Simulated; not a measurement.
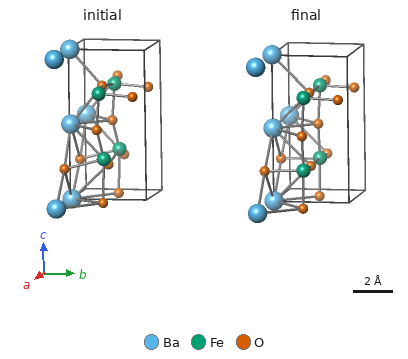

The structure of a crystal of BaFeO3 (a generated structure, set up in P1) (coarse preliminary run) before (left) and after (right) a relaxation, at one scale.

A ball-and-stick model of the cell of the calculation, reduced to other axes, repeated 2 × 1 × 1 with one cell outlined, seen slightly off an axis. Lengths and directions refer to the drawn axes.

Level of theory: DFT PBE, scalar-relativistic, plane waves, PAW. Settings: plane-wave cutoff 420 eV; k-point mesh 6 × 6 × 4; occupations gaussian; smearing width 0.2 eV; collinear spin; cell and atoms relaxed; force threshold 0.025 eV/Å; at most 60 steps.

Question: Describe what moved and what it gained.

Answer: The run was cut off at its time limit before the relaxation converged, so the last structure is only a point on the way. The largest move relative to the cell is that of a Fe atom, 0.39 Å roughly along [1 −1 −1]. By element the largest moves are Fe 0.39 Å, O 0.24 Å, Ba 0.15 Å. The drawn cell changes as follows: a 3.979 → 3.970 Å (−0.2 %), b 4.050 → 4.011 Å (−1.0 %), c 7.943 → 7.712 Å (−2.9 %), α 89.1° → 89.8°, β 86.1° → 89.9°, γ 88.8° → 90.0°; the volume changes by −3.8 %. Among the contacts that change: Ba–Fe 2.955 → 3.349 Å, Ba–Fe 3.816 → 3.430 Å, Ba–O 3.077 → 2.760 Å, Ba–O 3.115 → 2.801 Å. Among the angles between lasting bonds that change: O–Fe–O 148.7° → 174.7°, Fe–O–Fe 148.7° → 174.7°, Fe–O–Fe 150.2° → 175.5°. The space group stays P1 (No. 1). The energy falls by 262 meV per atom in 2 geometry steps. The largest force component goes from 8.5 to 0.75 eV/Å. The pressure goes from 5.14 to 3.76 GPa. Cost: 6.2 min on 1 thread of Intel(R) Xeon(R) 6975P-C (Granite Rapids), on a shared host, peak memory 0.96 GiB.
